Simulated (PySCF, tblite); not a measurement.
# C₄H₈Cl₂GeSi: geometry, infrared bands and NMR shifts

Aim: predict the infrared bands and NMR shifts of C₄H₈Cl₂GeSi (`CC#[C][GeH2][SiH2]C(Cl)Cl`).

Computed with tblite 0.8.0 and PySCF 2.14.0, with density-fitted response routines of our own, on a single molecule in the gas phase. Atoms are numbered from 0 throughout.

## (1) The starting structure

16 atoms, charge 0, multiplicity 1; geometry from: force field or distance geometry start.

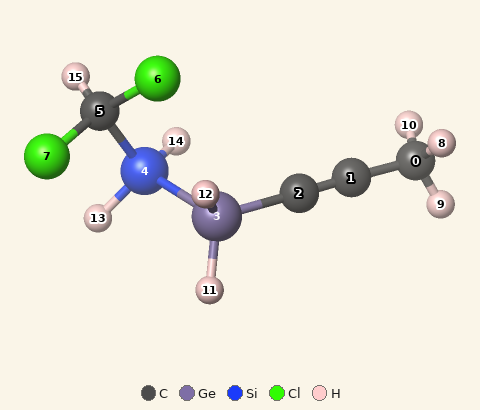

As it starts; carbon dark grey, germanium purple, silicon blue, chlorine green, hydrogen pink, atoms numbered.

## (2) Optimising the geometry with GFN2-xTB

The job: settings as JSON, then the geometry in Å.

```
{"job": {"kind": "relax", "xc": "GFN2-xTB", "basis": "xTB"}, "charge": 0, "multiplicity": 1}
C      3.643500     0.452200    -1.125000
C      2.405400     0.273300    -0.352400
C      1.406900     0.118800     0.320900
Ge    -0.182600    -0.106200     1.358000
Si    -1.766600    -1.070500    -0.017800
C     -3.122900     0.218000    -0.221900
Cl    -2.256600     1.786300    -0.268900
Cl    -4.024200     0.206200     1.328000
H      3.982200     1.507600    -0.949100
H      4.440300    -0.204300    -0.700500
H      3.377600     0.235000    -2.164400
H      0.105100    -1.038500     2.579500
H     -0.687700     1.258100     1.929400
H     -2.389600    -2.206000     0.662800
H     -1.185700    -1.453400    -1.315900
H     -3.752700     0.032300    -1.074100
```

The run is started by

```console
$ OMP_NUM_THREADS=1 python probes_run.py task.json out
```

One launch serves the whole session: the jobs run in the order shown.

Output:

```text
step      E/eV     max force
  0    -688.85436    1.173
  1    -688.95775    0.869
  2    -689.02352    3.790
  3    -689.11162    1.420
  4    -689.14376    0.732
  5    -689.17307    0.279
  6    -689.18155    0.353
  7    -689.19631    0.310
  8    -689.20623    0.241
  9    -689.21316    0.175
 10    -689.21790    0.155
 11    -689.22234    0.169
 12    -689.22610    0.130
 13    -689.22898    0.115
 14    -689.23110    0.129
 15    -689.23283    0.086
 16    -689.23405    0.076
 17    -689.23489    0.069
 18    -689.23574    0.086
 19    -689.23686    0.091
 20    -689.23810    0.076
 21    -689.23908    0.061
 22    -689.23972    0.057
 23    -689.24029    0.068
 24    -689.24103    0.063
 25    -689.24194    0.077
 26    -689.24278    0.076
 27    -689.24342    0.062
 28    -689.24389    0.055
 29    -689.24435    0.060
 30    -689.24490    0.071
 31    -689.24549    0.067
 32    -689.24599    0.069
 33    -689.24634    0.045
 34    -689.24661    0.042
 35    -689.24691    0.046
 36    -689.24734    0.062
 37    -689.24795    0.084
 38    -689.24856    0.071
 39    -689.24903    0.050
 40    -689.24938    0.051
 41    -689.24979    0.054
 42    -689.25044    0.066
 43    -689.25121    0.064
 44    -689.25180    0.047
 45    -689.25223    0.052
 46    -689.25265    0.055
 47    -689.25304    0.051
 48    -689.25345    0.043
 49    -689.25392    0.059
 50    -689.25437    0.048
 51    -689.25479    0.050
 52    -689.25517    0.044
 53    -689.25542    0.034
 54    -689.25564    0.052
 55    -689.25592    0.071
 56    -689.25626    0.068
 57    -689.25653    0.041
 58    -689.25670    0.028
 59    -689.25684    0.032
 60    -689.25703    0.042
 61    -689.25723    0.039
 62    -689.25741    0.037
 63    -689.25752    0.025
 64    -689.25761    0.026
 65    -689.25769    0.026
 66    -689.25777    0.029
 67    -689.25784    0.023
 68    -689.25790    0.020
 69    -689.25795    0.019
 70    -689.25801    0.022
 71    -689.25809    0.030
 72    -689.25817    0.026
 73    -689.25824    0.021
 74    -689.25832    0.021
 75    -689.25839    0.023
 76    -689.25846    0.029
 77    -689.25853    0.021
 78    -689.25858    0.017
 79    -689.25862    0.015
 80    -689.25865    0.018
 81    -689.25869    0.022
 82    -689.25875    0.027
 83    -689.25881    0.024
 84    -689.25884    0.012
 85    -689.25886    0.009
```

The steps of the relaxation: (not every step is listed)

```tsv
step	energy from step 0 (eV)	largest force (eV/Å)
0	0.0000	1.1726
1	-0.1034	0.8687
2	-0.1692	3.7900
3	-0.2573	1.4203
4	-0.2894	0.7324
5	-0.3187	0.2793
6	-0.3272	0.3528
7	-0.3419	0.3100
8	-0.3519	0.2411
15	-0.3785	0.0861
22	-0.3854	0.0566
29	-0.3900	0.0602
36	-0.3930	0.0622
43	-0.3968	0.0639
50	-0.4000	0.0478
57	-0.4022	0.0411
64	-0.4032	0.0262
71	-0.4037	0.0303
78	-0.4042	0.0167
80	-0.4043	0.0177
81	-0.4043	0.0224
82	-0.4044	0.0269
83	-0.4044	0.0241
84	-0.4045	0.0117
85	-0.4045	0.0092
```

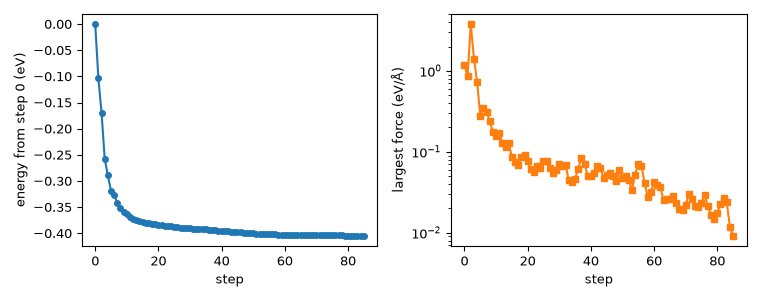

Energy and largest force along the relaxation.

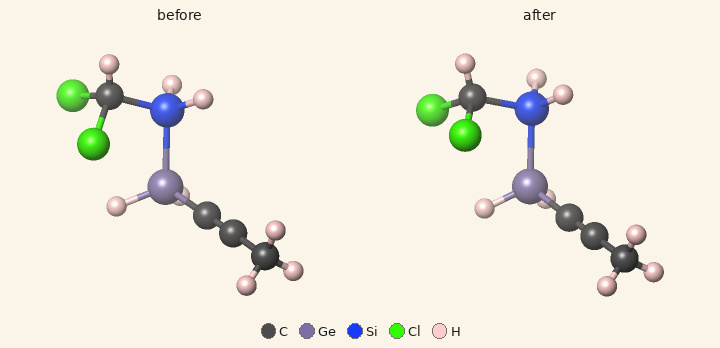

The geometry before (left) and after (right).

Close pairs (by a distance rule), those that changed most:

```tsv
bond	before (Å)	after (Å)	change (Å)
Ge3–H12	1.563	1.501	-0.062
Ge3–H11	1.563	1.509	-0.055
Si4–C5	1.882	1.921	+0.039
C0–H8	1.122	1.090	-0.033
Ge3–Si4	2.309	2.336	+0.027
C0–H9	1.116	1.090	-0.027
C0–C1	1.470	1.446	-0.024
C5–Cl7	1.793	1.773	-0.020
```

The next job starts from the end point, and lists it.

## (3) Harmonic vibrations with GFN2-xTB

The job: settings as JSON, then the geometry in Å.

```
{"job": {"kind": "ir", "xc": "GFN2-xTB", "basis": "xTB"}, "charge": 0, "multiplicity": 1}
C      3.612334     0.519716    -1.037924
C      2.414027     0.296971    -0.259290
C      1.421119     0.110904     0.399562
Ge    -0.181273    -0.189144     1.362198
Si    -1.791068    -1.180250    -0.010513
C     -3.101506     0.212744    -0.187272
Cl    -2.241618     1.646719    -0.781790
Cl    -3.765512     0.544175     1.422427
H      3.937733     1.554180    -0.931419
H      4.408514    -0.139365    -0.692658
H      3.414893     0.316854    -2.090442
H      0.223952    -1.046398     2.535503
H     -0.565685     1.134409     1.957237
H     -2.499842    -2.338640     0.535460
H     -1.352876    -1.467540    -1.378498
H     -3.940790     0.033610    -0.853993
```

Output:

```text
mode    cm-1     km/mol
  1     -13.7      0.10
  2      21.4      0.01
  3      35.9      0.38
  4      57.7      0.30
  5      72.4      1.35
  6     135.9      0.96
  7     142.2      2.83
  8     189.2     13.29
  9     222.6     10.46
 10     295.9      5.31
 11     310.3      0.39
 12     315.7      2.55
 13     355.5     22.87
 14     392.2     30.42
 15     422.3     55.49
 16     434.5      0.52
 17     543.1      2.15
 18     570.1     82.57
 19     636.4    159.30
 20     652.7    472.74
 21     679.7     26.33
 22     717.0     79.72
 23     756.5    242.05
 24     779.7     20.38
 25     852.5    128.36
 26    1016.6      4.63
 27    1017.5      4.78
 28    1066.6      1.51
 29    1098.0      9.15
 30    1160.2     39.04
 31    1382.5      2.47
 32    1450.1      6.05
 33    1450.6      6.99
 34    1925.4    300.26
 35    1989.8    442.04
 36    2243.6    298.21
 37    2252.3    250.76
 38    2305.6    144.08
 39    2970.8      2.20
 40    3003.0     17.58
 41    3005.2     17.12
 42    3011.1     25.05
```

Which atoms move in the most intense modes:

```tsv
cm⁻¹	km/mol	atoms
636	159.3	H12 64 %
653	472.7	H11 70 %
756	242.1	H14 38 %, H13 35 %
1925	300.3	H11 83 %, H12 16 %
1990	442.0	H12 83 %, H11 16 %
2244	298.2	H14 93 %
2252	250.8	H13 94 %
2306	144.1	C1 54 %, C2 45 %
```

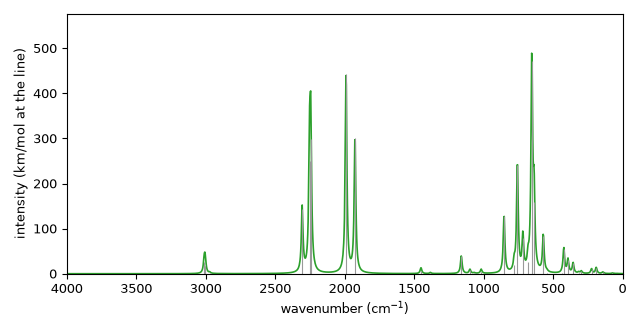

The infrared spectrum from these modes, unscaled. Lines are broadened to a width of 14 cm⁻¹ (Lorentzian).

## (4) Shielding tensors: PBE0/pcSseg-1

Settings changed since step 3:

```diff
@@ -1,2 +1,2 @@
-{"job": {"kind": "ir", "xc": "GFN2-xTB", "basis": "xTB"}, "charge": 0, "multiplicity": 1}
+{"job": {"kind": "nmr", "xc": "PBE0", "basis": "pcSseg-1"}, "charge": 0, "multiplicity": 1}
 C      3.612334     0.519716    -1.037924
```

Method: GIAO PBE0/pcSseg-1 NMR shielding, non-relativistic, gas phase.

Output:

```text
coarse grid: 66960 points
cycle   1  E = -3442.8053135902  dE =  1.583e-01  |g| = 9.621e-01  |ddm| = 4.240e+00
cycle   2  E = -3442.7509424690  dE =  5.437e-02  |g| = 1.039e+00  |ddm| = 1.522e+00
cycle   3  E = -3442.8977410474  dE = -1.468e-01  |g| = 1.511e-01  |ddm| = 9.446e-01
cycle   4  E = -3442.9021090696  dE = -4.368e-03  |g| = 7.868e-02  |ddm| = 1.840e-01
cycle   5  E = -3442.9033940424  dE = -1.285e-03  |g| = 1.981e-02  |ddm| = 6.676e-02
cycle   6  E = -3442.9034826678  dE = -8.863e-05  |g| = 6.805e-03  |ddm| = 1.907e-02
cycle   7  E = -3442.9034931627  dE = -1.049e-05  |g| = 1.582e-03  |ddm| = 6.495e-03
cycle   8  E = -3442.9034937802  dE = -6.175e-07  |g| = 2.492e-04  |ddm| = 2.125e-03
final grid: 136264 points
cycle   9  E = -3442.9035340825  dE = -4.334e-08  |g| = 2.638e-04  |ddm| = 2.746e-03
cycle  10  E = -3442.9035340644  dE =  1.801e-08  |g| = 3.766e-04  |ddm| = 5.307e-04
cycle  11  E = -3442.9035340970  dE = -3.255e-08  |g| = 1.065e-04  |ddm| = 3.265e-04
cycle  12  E = -3442.9035340998  dE = -2.767e-09  |g| = 8.790e-06  |ddm| = 7.848e-05
cycle  13  E = -3442.9035340998  dE = -9.095e-12  |g| = 4.573e-06  |ddm| = 1.416e-05
converged SCF energy = -3442.9035340998

GIAO shielding tensors (ppm)
atom      isotropic    diamagn.    paramagn.     s11        s22        s33       span
  0 C      180.716     251.689     -70.973    171.891    172.391    197.866     25.975
  1 C       72.158     272.909    -200.750    -25.708    -24.846    267.029    292.737
  2 C      107.366     270.017    -162.650     23.412     25.387    273.300    249.888
  3 Ge    1626.391    2755.624   -1129.233   1583.897   1607.043   1688.233    104.336
  4 Si     388.590     878.235    -489.645    344.575    390.351    430.845     86.270
  5 C      115.964     254.604    -138.640     73.973    133.311    140.607     66.634
  6 Cl     712.042    1148.205    -436.163    440.647    705.153    990.325    549.679
  7 Cl     720.532    1145.291    -424.759    438.550    719.574   1003.472    564.922
  8 H       29.664      27.407       2.258     24.468     27.972     36.553     12.085
  9 H       29.691      26.171       3.520     24.433     27.858     36.783     12.351
 10 H       29.681      30.357      -0.676     24.341     28.447     36.255     11.914
 11 H       27.473      28.205      -0.732     19.803     22.907     39.710     19.907
 12 H       27.009      28.114      -1.105     20.224     23.630     37.172     16.948
 13 H       27.302      28.111      -0.809     22.985     25.193     33.727     10.742
 14 H       27.210      28.309      -1.099     23.640     25.110     32.880      9.240
 15 H       25.900      29.100      -3.200     20.604     25.435     31.661     11.057
```

Wall time 91 s (1 thread of Arm Neoverse N1, shared host); peak memory 1 GiB.

The references, computed at this level on geometries of the same kind, shield at (ppm): ¹H TMS 31.72, ¹³C TMS 186.9, ²⁹Si TMS 349.2, ⁷³Ge GeMe4 1331, ³⁵Cl HCl 950. Their shielding less the atom's gives the shift. The references are single molecules in the gas phase. Atoms listed in one row are averaged.

```tsv
atoms	environment	σ (ppm)	δ (ppm)
C1	alkyne carbon	72.2	114.8
C2	alkyne carbon	107.4	79.6
C5	sp3 CH bonded to 2 Cl and Si	116.0	71.0
C0	propargylic methyl carbon	180.7	6.2
H15	hydrogen on an sp3 CH bonded to 2 Cl and Si	25.90	5.82
H11, H12	hydrogen on a germanium bonded to C, Si	27.24	4.48
H13, H14	hydrogen on a silicon bonded to C, Ge	27.26	4.46
H8, H9, H10	hydrogen on a propargylic methyl carbon	29.68	2.04
Ge3	germanium bonded to C, Si, 2 H	1626	-295
Si4	silicon bonded to C, Ge, 2 H	388.6	-39.4
Cl6, Cl7	chlorine bonded to C	716	233
```

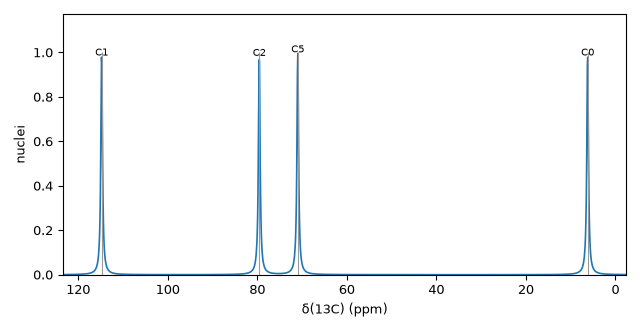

¹³C lines at the computed shifts, without couplings. Lines are broadened to a width of 0.43 ppm (Lorentzian).

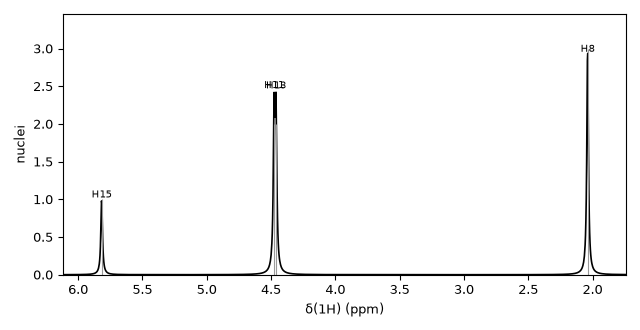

¹H lines at the computed shifts, without couplings. Lines are broadened to a width of 0.02 ppm (Lorentzian).

The run also stored atomic charges by several schemes (e):

```tsv
atoms	Mulliken	IAO	Hirshfeld	ESP fit
C0	-0.16	-0.44	-0.09	-0.54
C1	-0.29	-0.01	-0.04	0.19
C2	-0.33	-0.34	-0.19	-0.38
Ge3	0.11	0.39	0.24	0.19
Si4	0.59	0.49	0.24	0.37
C5	-0.46	-0.37	-0.06	-0.56
Cl6, Cl7	-0.07	-0.06	-0.03	-0.02
```

Mulliken charges:

C0 -0.16; C1 -0.29; C2 -0.33; Ge3 0.11; Si4 0.59; C5 -0.46; Cl6 -0.06; Cl7 -0.07; H8 0.15; H9 0.15; H10 0.15; H11 0.02; H12 0.04; H13 -0.04; H14 -0.03; H15 0.22

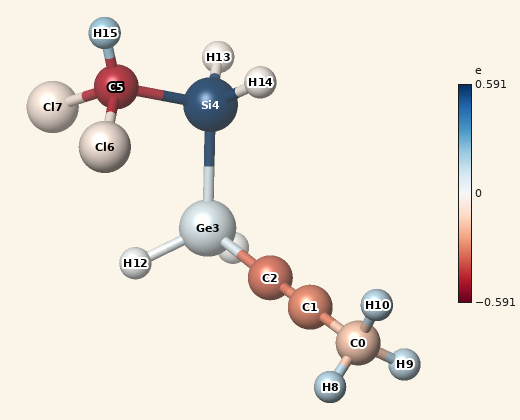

Mulliken charges, as colours on the atoms.

Mayer bond orders: C0–C1 1.16, C1–C2 2.79, C2–Ge3 0.81, Ge3–Si4 0.88, Si4–C5 0.77, C5–Cl6 0.98, C5–Cl7 0.98.

## (5) Outcome

| quantity | value |
| --- | --- |
| strongest single infrared mode (GFN2-xTB) | 653 cm⁻¹, 473 km/mol |
| zero-point energy (GFN2-xTB) | 60.0 kcal/mol |
| ¹³C shifts against TMS (PBE0/pcSseg-1) | 114.8, 79.6, 71.0, 6.2 ppm |
| ¹H shifts against TMS (PBE0/pcSseg-1, means over atoms taken as alike) | 5.82, 4.48, 4.46, 2.04 ppm |
| ⁷³Ge shifts against GeMe4 (PBE0/pcSseg-1) | -295 ppm |
| ²⁹Si shifts against TMS (PBE0/pcSseg-1) | -39.4 ppm |
| ³⁵Cl shifts against HCl (PBE0/pcSseg-1, means over atoms taken as alike) | 233 ppm |

Relaxing lowered the energy by 0.404 eV in 85 steps; the close pair that moved most is Ge3–H12, from 1.563 to 1.501 Å. The lowest mode is slightly imaginary (14i cm⁻¹), a soft motion within the noise of the Hessian, so the minimum is not strictly shown. The strongest single mode, at 653 cm⁻¹, moves mainly H11. GFN2-xTB is a fitted tight-binding method: band positions and strengths are rough. Its intensities can rank the bands wrongly. C5 stands next to heavy halogen, whose spin-orbit shielding this run leaves out, so the computed shift lies too far downfield, most of all for carbon beside Br or I. The most deshielded hydrogen is H15 (hydrogen on an sp3 CH bonded to 2 Cl and Si), at 5.82 ppm: its carbon carries Cl, which withdraws density. At PBE0/pcSseg-1: The largest span, 557 ppm, is at Cl6, Cl7, where the paramagnetic term is -430 ppm. Spin-orbit coupling is left out, which matters for shieldings and couplings at and beside the heavy atoms.
